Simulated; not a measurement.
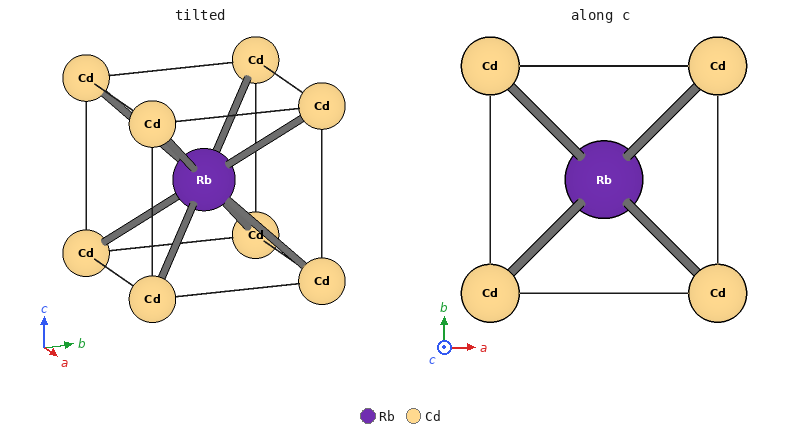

Drawn in the ball-and-stick manner and seen slightly off an axis and along the c axis. Atoms at the boundary of the conventional unit cell (the box) are drawn once for each face, edge or corner they touch.

RbCd, caesium chloride (CsCl, B2) type, space group Pm-3m (No. 221), a = 4.552 Å, b = 4.552 Å, c = 4.552 Å, α = 90.00°, β = 90.00°, γ = 90.00°. The model was built from a random cell made by a generator, so it need not be a real form of the compound. Earlier steps of the study may have refined or changed the cell and positions. It went into a calculation with the program.

This one geometry was computed with an electronic-structure code (DFT, plane waves, PAW) at three levels of theory: PBE, r2SCAN and LDA.

> How does the band gap change with the level of theory?

All levels give a metal.

> Collect the results in a table.

| level | cutoff (eV) | k-mesh of the run's cell | gap (eV) | pressure (GPa) |
| --- | --- | --- | --- | --- |
| PBE | 420 | 12×12×12 | metal | 0.0 |
| r2SCAN | 500 | 12×12×12 | metal | -0.4 |
| LDA | 420 | 12×12×12 | metal | -1.5 |

Gaps are taken on the k-mesh, the band path or extra points of each run.

Wall times with 2 atoms in the input: LDA single point, 41 s; PBE single point, 42 s; r2SCAN single point, 95 s. They ran on one thread of Arm Neoverse N1. Launch command: `dft run input.yaml --threads 1 --pin off --max-ram 2048MiB --backend cpu --events-out ev --progress --plain --runs-dir out`. This isn't a like-for-like benchmark. The hosts were shared, and the program was a development build.
